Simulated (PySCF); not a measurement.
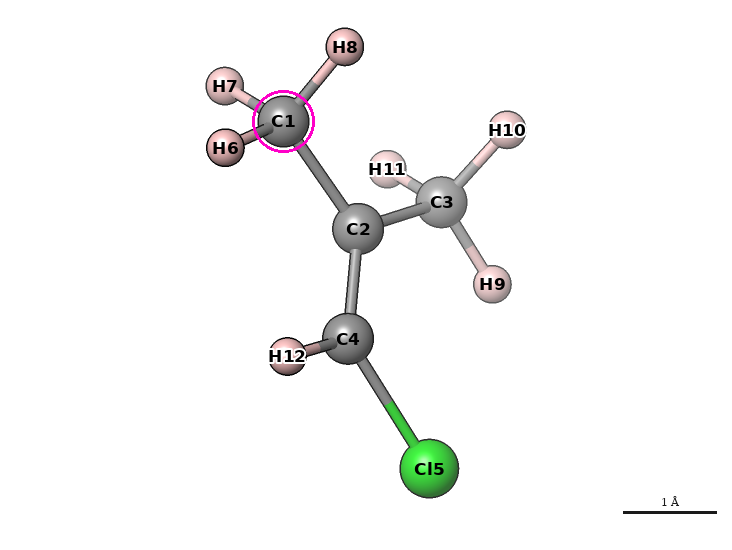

Orthographic view. Depth is shown by fading: the farther an atom, the more it takes the colour of the background. The geometry was computed by an optimisation with GFN2-xTB. No frequency run is at hand to confirm it as a minimum.

Q: Name the neighbours of the circled atom.

A: The circled atom is C1; it is bonded to C2, H6, H7, H8.

Q: Which atom is farthest from the viewer?

A: H11, 1.9 Å behind the mean position.

Q: What is the shortest path along bonds from the circled atom to H9?

A: C1–C2–C3–H9, 3 bonds; through space the two are 3.47 Å apart.

Q: Of C2 and C3, which is nearer the viewer?

A: C2; the bond to C3 points away from the viewer, so it looks shorter than its 1.50 Å.

Cost: the PBE0/pcSseg-1 NMR shielding run behind this (12 atoms in its input) needed 7.8 s on one thread (processor not recorded).
